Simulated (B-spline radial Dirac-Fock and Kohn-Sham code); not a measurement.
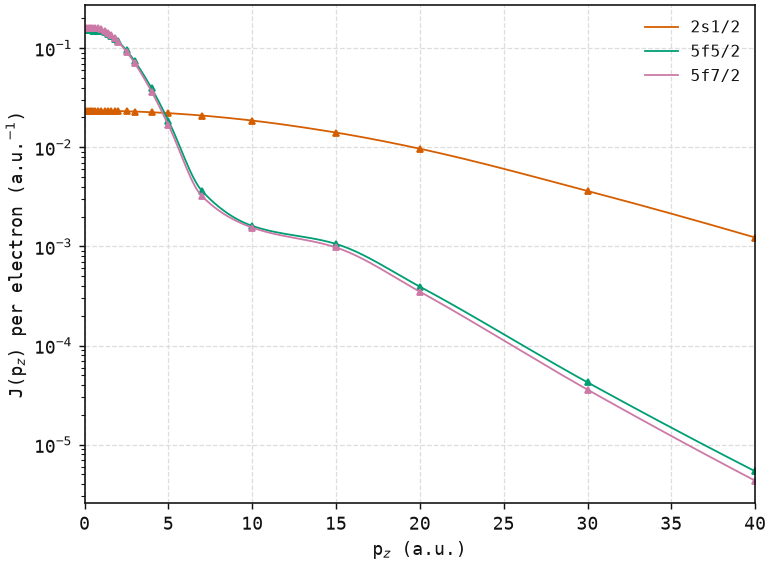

Compton profiles of the subshells 2s1/2, 5f5/2 and 5f7/2, per electron. System: fermium in charge state +1 (Fm⁺) ([Rn] 5f13), which is not the ground configuration. Computed with a radial B-spline solver: the impulse approximation on Dirac–Fock orbitals (average of configuration). Open shells are averaged over j.

### Which of them has the largest mean momentum?

2s1/2, ⟨p⟩ = 46.8 a.u.

### Which of the subshells shown has the highest J(0), and what does that say?

5f7/2, J(0) = 0.160 a.u.⁻¹. J(0) is half the mean of 1/p, so of those shown it has the most weight at low momentum.
